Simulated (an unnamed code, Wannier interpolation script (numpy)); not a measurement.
# 1T MoBrI monolayer: anisotropy of the anomalous Hall effect, part 2 of 2

The moments of 1T MoBrI monolayer are set along different axes. Does the Hall vector follow them, and does its size change?

unnamed code; PBE, plane waves, spinors with spin–orbit coupling; Wannier interpolation.

So far. Step 4 (Self-consistent run, the unnamed code): The run ends ferromagnetic, in the typed pattern. Step 5 (Topological invariants): The lowest 28 bands and the next ones touch, or come too close for this mesh to tell, so no index of the whole zone is read.

## Step 7: Interpolation on dense meshes

Level of this step: Wannier interpolation of PBE plane-wave DFT on spinors with spin-orbit coupling, norm-conserving fully relativistic potentials; rigid bands, intrinsic parts; majority spin along the axis (Wannier interpolation script (numpy)).

Now the model is summed over the zone. Several meshes show the convergence; the finer ones use the symmetry of the state to skip equivalent points.

A script picks the subspace from the projections, lowers the spread by a short descent, and takes spin and orbital operators from the orthonormalised projections. Pairs of states closer than 0.02 eV are damped in the spin and orbital sums (the key broadening serves the optics alone). Meshes are rounded to multiples of the Wannier mesh, and the results are averaged over the point group, which imposes its zeros and equalities. The tops of the windows are set anew from the energies on the Wannier mesh. The cell holds 16.3 Å along the normal, vacuum included. Logs give S/cm of that cell; tables and results give the sheet's conductance, and components with a current or field along the normal have no meaning. The axis is that of the majority spin, which the programs print as a positive magnetization.

berry.in reads:

```
seed = w
model = projections
fermi_energy = 1.31228
temperature = 100
threads = 4
electrons = 20
moments = 0.000 0.000 1.371  0.000 0.000 0.043  -0.000 0.000 0.019
meshes = 48 48 1  104 104 1  156 156 1
reduce_mesh = true
outer_window = -15.72 10.87
frozen_window = -15.72 3.52
subspace_iterations = 15
spread_steps = 150
start = atomic
broadening = 0.1
plane = -0.5 -0.5 -0.0  1 0 0  0 1 0
plane_points = 61
node_window = 0.2
node_mesh = 14
tight_binding_limit = true
bands_file = bands.tsv
path = 0 0 0  0.5 0 -0  0.33333333 0.33333333 -0  0 0 0
check_window = 1.5
```

The run is started by

```sh
$ python berry.py berry.in
```

Numbers of over 12 decimals in the logs are rounded to 6 here.

What it wrote:

```text
Wannier interpolation of Berry-phase quantities

 bands 62, functions 28, k-points 16 (4 4 1), neighbours 8
 states in the outer window: 50 to 53; frozen: 25 to 27
 subspace: Omega_I = 38.7615 A^2 after 15 iterations; least singular value of the projections 3.53e-01; spread descent 150 steps; share on the trial orbitals 0.9782
 total spread 45.2622 A^2
   n      centre (A)                     spread (A^2)
   1   -0.0001   -0.0012    8.8620     3.4613
   2   -0.0002   -0.0002    8.8543     3.3015
   3    0.0003   -0.0108    8.1054     1.5528
   4    0.0000   -0.0311    8.1022     1.7917
   5    0.0003    0.0151    8.1413     1.5316
   6    0.0007    0.0163    8.1312     1.6493
[...]
sums are averaged over 6 operations of the point group (3 with time reversal)
 Fermi level of the model for 20 electrons at 100 K: 1.3224 eV (+10 meV from the typed one)

 bands on the path within 1.5 eV of the Fermi level: miss against the run's own, r.m.s. 19.9 meV, largest 92 meV (705 levels)
 model ready after 3 s

 anomalous Hall conductivity at the Fermi level (S/cm)
   mesh            T = 0: yz          zx          xy    |  T: yz          zx          xy       seconds   points summed
   48   48    1          0.0         0.0       -14.1  |         0.0         0.0       -16.2       1.0      2304
  104  104    1          0.0         0.0       -19.7  |         0.0         0.0       -18.9       0.8      2016
  156  156    1          0.0         0.0       -19.8  |         0.0         0.0       -18.8       1.6      4384
 mesh 48 48 1: spin Hall z:xy x:yz y:zx      -9.2      -0.5      -2.6; orbital    -403.5     -92.3     544.3; Nernst   0.000   0.000   0.115
 mesh 104 104 1: spin Hall z:xy x:yz y:zx     -10.4      -0.5      -2.6; orbital    -399.7     -92.3     537.1; Nernst   0.000   0.000   0.113
 mesh 156 156 1: spin Hall z:xy x:yz y:zx     -10.3      -0.5      -2.6; orbital    -399.5     -92.3     535.9; Nernst   0.000   0.000   0.112
 without the off-diagonal position elements, mesh 104 104 1, at T:         0.0         0.0       -19.2
 largest part removed by the averaging on the shifted mesh 48 48 1 (noise of model and mesh): ahc 0, shc 0, ohc 10

 at the Fermi level, T = 100 K: states below 20.000, density of states 0.980 /eV a cell
 anomalous Nernst conductivity yz zx xy (A/(m K)):     0.000     0.000     0.112
 plasma energies xx yy zz (eV):    1.599    1.599    0.000
 spin moment of the model (muB):    0.000    0.000    1.993
 orbital moment about the atoms (muB):   0.0000   0.0000   0.0333
 spin Hall conductivity ((hbar/e) S/cm); rows current, columns field
   x        -9.7        0.0        0.0
             0.0        9.7       -0.5
             0.0        2.6        0.0
   y         0.0        9.7        0.5
             9.7        0.0        0.0
            -2.6        0.0        0.0
   z         0.0      -10.3        0.0
            10.3        0.0        0.0
             0.0        0.0        0.0
 orbital (atom-centred) Hall conductivity ((hbar/e) S/cm); rows current, columns field
   x      -132.7        0.0        0.0
             0.0      132.7      -92.3
             0.0     -535.9        0.0
   y         0.0      132.7       92.3
           132.7        0.0        0.0
           535.9        0.0        0.0
   z         0.0     -399.5        0.0
           399.5        0.0        0.0
             0.0        0.0        0.0
 Berry curvature dipole D_ab:   0.0000  -0.0006   0.0000   0.0006   0.0000   0.0000   0.0000   0.0000   0.0000

[...]
curvature map on 61 x 61 points: largest |Omega| x y z (A^2)        1.0        1.0       22.4

 touching points of neighbouring bands within 0.2 eV: 0 found (0 s; the search isn't exhaustive)
    k (fractional)              lower band  E-EF (eV)  Chern number

 done after 8 s
```

Wall time 8.6 s (4 threads of Arm Neoverse V2, shared host); peak memory 0.13 GiB; 21 s of CPU time.

The model follows the run's bands within 1.5 eV of the Fermi energy to 20 meV r.m.s. and 92 meV at worst, inside the 50 and 400 meV that were set as limits.

On the meshes from coarse to fine the Hall conductance at 100 K reads -0.068, -0.080 and -0.079 e²/h. The value is small.

On the meshes from coarse to fine the spin Hall component z:xy at 100 K reads -0.039, -0.044 and -0.043 (hbar/e) e²/h. The value is small.

T = 100 K, mesh [156, 156, 1]. Anomalous Hall conductivity, xy against shift of the Fermi energy, zero at the neutral filling:

```tsv
shift of the Fermi energy (eV)	anomalous Hall conductivity, xy (e²/h)
-1.4	-0.334
-1.2	0.117
-1.0	0.031
-0.8	0.986
-0.6	0.162
-0.4	0
-0.2	0.545
0.0	-0.0790
0.2	-0.175
0.4	-0.024
0.6	-0.923
0.8	-0.433
1.0	-0.005
1.2	0.207
1.4	0.499
```

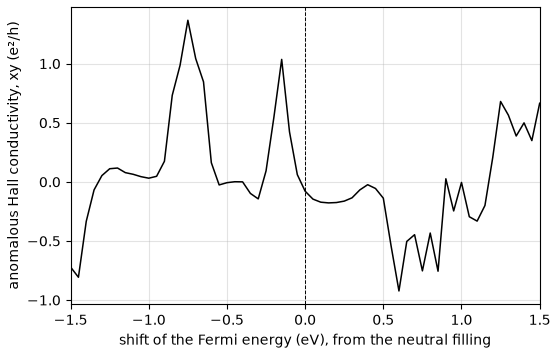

Anomalous Hall conductivity, xy against shift of the Fermi energy.

T = 100 K, mesh [156, 156, 1]. Spin Hall conductivity, z:xy against shift of the Fermi energy, zero at the neutral filling:

```tsv
shift of the Fermi energy (eV)	spin Hall conductivity, z:xy ((hbar/e) e²/h)
-1.4	0.162
-1.2	-0.0570
-1.0	-0.014
-0.8	-0.582
-0.6	-0.0390
-0.4	-0.001
-0.2	0.21
0.0	-0.0430
0.2	-0.097
0.4	-0.028
0.6	-0.562
0.8	-0.681
1.0	0.208
1.2	-0.0130
1.4	-0.0700
```

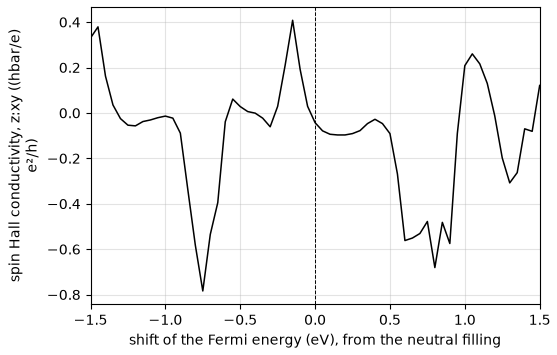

Spin Hall conductivity, z:xy, plotted against shift of the Fermi energy.

## Step 8: SCF on spinors, the unnamed code

The moments are set along another axis, and the chain is run anew.

Starting order: parallel moments, majority spin along (1.00, 0.00, 0.00).

input.yaml reads:

```yaml
crystal:
  lattice:
    - [3.8769968771, 0.0, 0.0]
    - [-1.9384984385, 3.357577786, 0.0]
    - [0.0, 0.0, 16.26]
  atoms:
    - { symbol: Mo, position: [0.0, 0.0, 0.5026846394], spin: 2.0, spin_axis: [1.0, 0.0, 0.0] }
    - { symbol: Br, position: [0.3333333333, 0.6666666667, 0.5951797753] }
    - { symbol: I, position: [0.6666666667, 0.3333333333, 0.4021355953] }
kpoints:
  mp_grid: { grid: [6, 6, 1] }
  band_path:
    path:
      - [0.0, 0.0, 0.0]
      - [0.5, 0.0, 0.0]
      - [0.3333333333, 0.3333333333, 0.0]
      - [0.0, 0.0, 0.0]
    npoints: 15
scf:
  occupations: { method: fermi_dirac, width: 0.05 }
  n_extra_bands: 10
  max_iter: 120
hamiltonian:
  xc: pbe
  pseudopotentials: { kind: nc_fr }
magnetization:
  noncollinear: true
  spin_orbit: true
basis:
  ecutwfc: 870.0
output:
  write_bands: true
  eigenvalues: true
checkpoint:
  write: ck
```

The run is started by

```sh
$ dft run input.yaml --threads 4 --pin off --max-ram 10240MiB --backend cpu --events-out ev --progress --plain --runs-dir out
```

What it wrote:

```text
[...]
Crystal: 3 atoms, lattice volume = 211.662 Å³
Basis set: ecut = 870 eV, 12319 PW (Γ)
Bands: 38, of which v1, the nominal top of the filled ones, is band 28 counted from 1 (27 counted from 0)
Symmetry: 2 space group operations
[...]
k-points: 21 of 36
Projection manifold: j_resolved (fully-relativistic pseudo-atomic orbitals)
[...]
k-point 0: bands = [... 24 lower, -0.2858, -0.2836, 0.1364, 0.9686, 0.9811, 1.3548, 2.4950, 2.4971, ... 6 higher]
  k-point 1: bands = [... 24 lower, -0.3002, 0.1841, 0.5122, 0.8850, 1.4565, 1.6986, 1.9312, 2.3942, ... 6 higher]
  k-point 2: bands = [... 24 lower, -0.5680, 0.4975, 0.5511, 0.7738, 2.0190, 2.1854, 2.3569, 2.5100, ... 6 higher]
  k-point 20: bands = [... 24 lower, -0.1753, 0.5174, 0.6788, 1.0401, 1.9281, 2.1402, 2.2786, 2.7260, ... 6 higher]
[key lines of the parts left out:]
SCF converged after 16 iterations
Magnetization: |M| = 1.9915 μB,  M = (+1.9915, -0.0000, -0.0000) μB
Free energy (F): -2692.393226 eV
Fermi energy:    1.314112 eV
```

Wall time 91 s (4 threads); peak memory 2.1 GiB; 6 min of CPU time.

Numbers from this step:

| Item | Value |
| --- | --- |
| Fermi energy | 1.314 eV |
| magnetization | 1.991 μB |

The run ends ferromagnetic, in the typed pattern.

## Step 9: The Wannier set

The Wannier step is made anew for this run.

Trial orbitals: Mo 5s, Mo 4d, Br 4s, Br 4p, I 5s and I 5p (28 spinor functions). The windows are counted from the Fermi energy of the run before: outer to 10.0 eV above it, frozen to 2.0 eV.

input.yaml, the sections that differ from step 8:

```yaml
kpoints:
  mp_grid: { grid: [6, 6, 1] }
checkpoint:
  read: ck
  post_process_only: true
output:
  wannier:
    kmesh: [4, 4, 1]
    projections:
      - { species: Mo, l: s, shell: 5 }
      - { species: Mo, l: d, shell: 4 }
      - { species: Br, l: s, shell: 4 }
      - { species: Br, l: p, shell: 4 }
      - { species: I, l: s, shell: 5 }
      - { species: I, l: p, shell: 5 }
    seedname: w
    disentanglement:
      window: [-15.72, 11.31]
      frozen_window: [-15.72, 3.27]
      conv_tol: 1.0e-07
      mix: 1.0
    minimise: true
    conv_tol: 1.0e-05
    max_iter: 1500
    write_tb: true
    ahc: { kmesh: [16, 16, 1], sigma_tolerance_s_per_cm: 50.0 }
# crystal, scf, hamiltonian, magnetization, basis: as in step 8
```

What it wrote:

```text
[...]
Crystal: 3 atoms, lattice volume = 211.662 Å³
Basis set: ecut = 870 eV, 12319 PW (Γ)
Bands: 38, of which v1, the nominal top of the filled ones, is band 28 counted from 1 (27 counted from 0)
Symmetry: 2 space group operations
[...]
k-points: 21 of 36
Projection manifold: j_resolved (fully-relativistic pseudo-atomic orbitals)
[...]
--- Band table (eV; the first three rows and the last of 21) ---
  k-point 0: bands = [... 24 lower, -0.2858, -0.2836, 0.1364, 0.9686, 0.9811, 1.3548, 2.4950, 2.4971, ... 6 higher]
  k-point 1: bands = [... 24 lower, -0.3002, 0.1841, 0.5122, 0.8850, 1.4565, 1.6986, 1.9312, 2.3942, ... 6 higher]
  k-point 2: bands = [... 24 lower, -0.5680, 0.4975, 0.5511, 0.7738, 2.0190, 2.1854, 2.3569, 2.5100, ... 6 higher]
  k-point 20: bands = [... 24 lower, -0.1753, 0.5174, 0.6788, 1.0401, 1.9281, 2.1402, 2.2786, 2.7260, ... 6 higher]
[...]
[key lines of the parts left out:]
Magnetization: |M| = 1.9915 μB,  M = (+1.9915, -0.0000, -0.0000) μB
Free energy (F): -2692.393226 eV
Fermi energy:    1.314112 eV
```

Wall time 2.4 min (4 threads); peak memory 2.4 GiB; 9.6 min of CPU time.

This step gave:

- gauge-invariant spread: 37.49 Å²
- total spread: 43.91 Å²
- line searches of the spread: 59
- subspace iterations: 89
- mean miss of frozen states between mesh points: 0.008247 eV

The run warns that some states missed the solver's threshold; the test on the path below shows whether that reached the model.

## Step 10: Interpolation on dense meshes

The script again builds its own model from the overlaps and sums it.

berry.in: that of step 7 with these lines changed.

```diff
@@ -2,3 +2,3 @@
 model = projections
-fermi_energy = 1.31228
+fermi_energy = 1.31411
 temperature = 100
@@ -6,3 +6,3 @@
 electrons = 20
-moments = 0.000 0.000 1.371  0.000 0.000 0.043  -0.000 0.000 0.019
+moments = 1.369 -0.000 -0.000  0.044 -0.000 -0.000  0.019 -0.000 -0.000
 meshes = 48 48 1  104 104 1  156 156 1
```

The run is started by

```sh
$ python berry.py berry.in
```

What it wrote:

```text
Wannier interpolation of Berry-phase quantities

 bands 62, functions 28, k-points 16 (4 4 1), neighbours 8
 states in the outer window: 50 to 53; frozen: 25 to 27
 subspace: Omega_I = 38.7596 A^2 after 15 iterations; least singular value of the projections 3.53e-01; spread descent 150 steps; share on the trial orbitals 0.9782
 total spread 45.0913 A^2
   n      centre (A)                     spread (A^2)
   1    0.0053   -0.0008    8.8613     3.3933
   2   -0.0053   -0.0008    8.8613     3.3933
   3    0.0000   -0.0223    8.1039     1.6827
   4    0.0000   -0.0223    8.1039     1.6827
   5    0.0001    0.0153    8.1365     1.5894
   6   -0.0001    0.0153    8.1365     1.5894
[...]
sums are averaged over 2 operations of the point group (0 with time reversal)
 Fermi level of the model for 20 electrons at 100 K: 1.3211 eV (+7 meV from the typed one)

 bands on the path within 1.5 eV of the Fermi level: miss against the run's own, r.m.s. 20.3 meV, largest 101 meV (702 levels)
 model ready after 3 s

 anomalous Hall conductivity at the Fermi level (S/cm)
   mesh            T = 0: yz          zx          xy    |  T: yz          zx          xy       seconds   points summed
   48   48    1         -2.7         0.0         0.0  |        -2.6         0.0         0.0       0.9      2304
  104  104    1         -2.6         0.0         0.0  |        -2.6         0.0         0.0       2.0      5616
  156  156    1         -2.6         0.0         0.0  |        -2.6         0.0         0.0       4.3     12480
 mesh 48 48 1: spin Hall z:xy x:yz y:zx     -33.7      -1.2       2.1; orbital    -387.1     -91.0     517.4; Nernst   0.000   0.000   0.000
 mesh 104 104 1: spin Hall z:xy x:yz y:zx     -33.7      -1.2       2.2; orbital    -386.8     -91.0     518.6; Nernst   0.000   0.000   0.000
 mesh 156 156 1: spin Hall z:xy x:yz y:zx     -33.7      -1.2       2.2; orbital    -386.9     -91.0     518.1; Nernst   0.000   0.000   0.000
 without the off-diagonal position elements, mesh 104 104 1, at T:        -2.5         0.0         0.0
 largest part removed by the averaging on the shifted mesh 48 48 1 (noise of model and mesh): ahc 0, shc 0, ohc 4

 at the Fermi level, T = 100 K: states below 20.000, density of states 0.970 /eV a cell
[...]
plasma energies xx yy zz (eV):    1.586    1.582    0.000
 spin moment of the model (muB):    1.991    0.000    0.000
 orbital moment about the atoms (muB):   0.0564   0.0000   0.0000
 spin Hall conductivity ((hbar/e) S/cm); rows current, columns field
   x        -0.7        0.0        0.0
             0.0        0.6       -1.2
             0.0        1.5        0.0
   y         0.0       13.6        0.5
            12.2        0.0        0.0
             2.2        0.0        0.0
   z         0.0      -33.7        0.0
            37.6        0.0        0.0
             0.5        0.0        0.0
 orbital (atom-centred) Hall conductivity ((hbar/e) S/cm); rows current, columns field
   x      -119.8        0.0        0.0
             0.0      125.9      -91.0
             0.0     -530.9       -0.2
   y         0.0      127.4       91.3
           123.2        0.0        0.0
           518.1        0.0        0.0
   z         0.0     -386.9        0.1
           384.4        0.0        0.0
            -1.6        0.0        0.0
 Berry curvature dipole D_ab:   0.0000  -0.0007  -0.0006   0.0007   0.0000   0.0000   0.0000   0.0000   0.0000

[...]
curvature map on 61 x 61 points: largest |Omega| x y z (A^2)        1.1        1.1       74.1

 touching points of neighbouring bands within 0.2 eV: 0 found (0 s; the search isn't exhaustive)
    k (fractional)              lower band  E-EF (eV)  Chern number

 done after 13 s
```

It took 14 s on 4 threads; peak memory 0.13 GiB.

The model follows the run's bands within 1.5 eV of the Fermi energy to 20 meV r.m.s. and 101 meV at worst, inside the 50 and 400 meV that were set as limits.

The magnetic point group allows no Hall current in the plane, so the Hall and Nernst sums vanish at every filling.

## Step 11: The runs together

```tsv
run	Hall conductance, xy (e²/h)	Nernst conductance, xy (nA/K)	miss along the path near the Fermi energy, r.m.s. (eV)	core-minutes
spin along (0.00, 0.00, 1.00)	-0.079	0.182	0.0199	11
spin along (1.00, 0.00, 0.00)	0	0	0.0203	17
```

## Step 12: Results

| Item | Value |
| --- | --- |
| Hall conductance, xy, spin along (0.00, 0.00, 1.00) | -0.079 e²/h |
| Hall conductance, xy, spin along (1.00, 0.00, 0.00) | 0 e²/h |

What this shows: The sheet's Hall conductance is -0.079 e²/h with the spin along the normal and 0 e²/h with it in the plane, where the symmetry of this direction forbids it at every filling. The free energy is lowest for spin along (1.00, 0.00, 0.00), by 2.2 meV a cell; on these meshes that difference is a rough guide at best. Only the intrinsic part is computed; wherever there are carriers, scattering adds side-jump and skew parts of either sign. The typed magnetic state was kept; it was not shown to be the lowest, and a real sample may order otherwise. Without a Hubbard U, semilocal functionals describe the d shells of such compounds poorly.

[Logs and program files are shortened in this print: banners, set-up blocks, solver, clock and traceback lines can be left out without a mark of their own.]

[Logs are printed without paths, hosts, clocks, repeated set-up lines and the standing remarks that a program may print on its own settings, such as how far it seeks lower states.]

[Hosts, paths, dates, database ids (printed as entryN), source tags and the programs' standing remarks are cut or masked in the printed files.]

[Where a cell is said to come from a database of computed structures, the database is the Materials Project.]

[Lattice constants of own cells that a recipe calls measured were typed without a cited source.]
